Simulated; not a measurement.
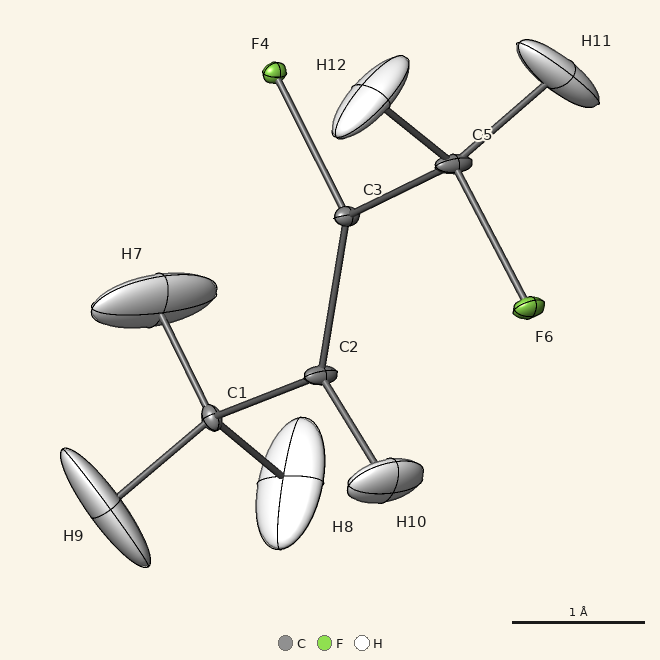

Displacement ellipsoids at the 50 % level, from the internal vibrations of the free molecule (harmonic, no overall translation or rotation; no half-axis is drawn under 0.075 Å). Vibrations computed with RKS PBE0-D4/def2-TZVP. Temperature: 298 K.

### Which atom moves most?

H7, with U_eq = 0.0587 Å².

### Does H8 move more along its bond or across it?

Across it: the root-mean-square amplitude is 0.089 Å along the bond and up to 0.359 Å across, since bending and torsion are softer than stretching.

Give the displacement parameters, one line for each set of equivalent atoms.

```csv
atom,U_eq (Å²),rms amplitudes (Å)
C1,0.0034,"0.051, 0.052, 0.069"
C2,0.0045,"0.042, 0.049, 0.097"
C3,0.0029,"0.035, 0.049, 0.072"
F4,0.0030,"0.041, 0.055, 0.065"
C5,0.0049,"0.034, 0.040, 0.110"
F6,0.0045,"0.031, 0.071, 0.088"
H7,0.0587,"0.092, 0.159, 0.377"
"H8, H9",0.0559,"0.084, 0.177, 0.359"
H10,0.0251,"0.081, 0.139, 0.222"
"H11, H12",0.0348,"0.084, 0.134, 0.282"
```

Time and hardware: the PBE0-D4/def2-TZVP vibrational analysis behind this (12 atoms in its input) needed 4.8 min (wall time) on 4 threads (processor not recorded). The program was a development build.
